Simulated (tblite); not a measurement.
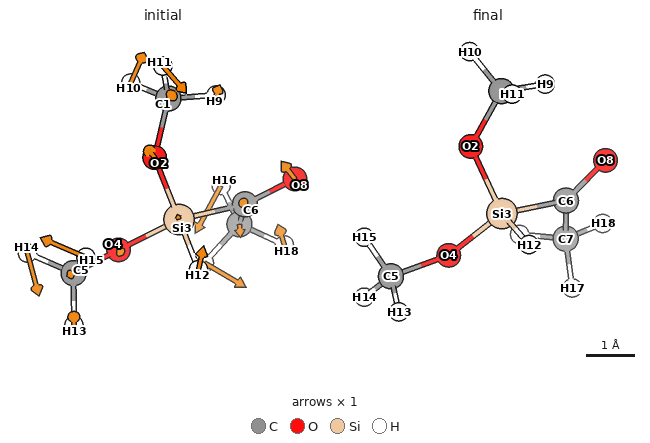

The structure of C₄H₁₀O₃Si before (left) and after (right) a relaxation, at one scale. The orange arrows give the displacements, at their true length.

Style: ball-and-stick. Shown from a free direction.

Computed with GFN2-xTB geometry optimisation, gas phase (tblite). 

Question: Summarise the run.

Answer: Over 201 geometry steps the energy falls by 110.9 kJ/mol. H15 moves most after the best rigid fit: 1.31 Å. Largest moves by element: H 1.31 Å, O 0.65 Å, C 0.42 Å, Si 0.14 Å. Some distances before and after: Si3–O4 1.737 → 1.613 Å, Si3–C6 1.811 → 1.918 Å, O2–Si3 1.703 → 1.622 Å, C1–H10 1.122 → 1.090 Å. Among the angles between lasting bonds that change: Si3–O4–C5 106.1° → 128.2°, C1–O2–Si3 115.3° → 128.4°, Si3–C6–O8 125.1° → 117.7°. Groups turn about C1–O2 by about 80°, O2–Si3 by about 75°, O4–C5 by about 40°. The run took 1.4 s on 1 thread of Arm Neoverse V1, on a shared host.
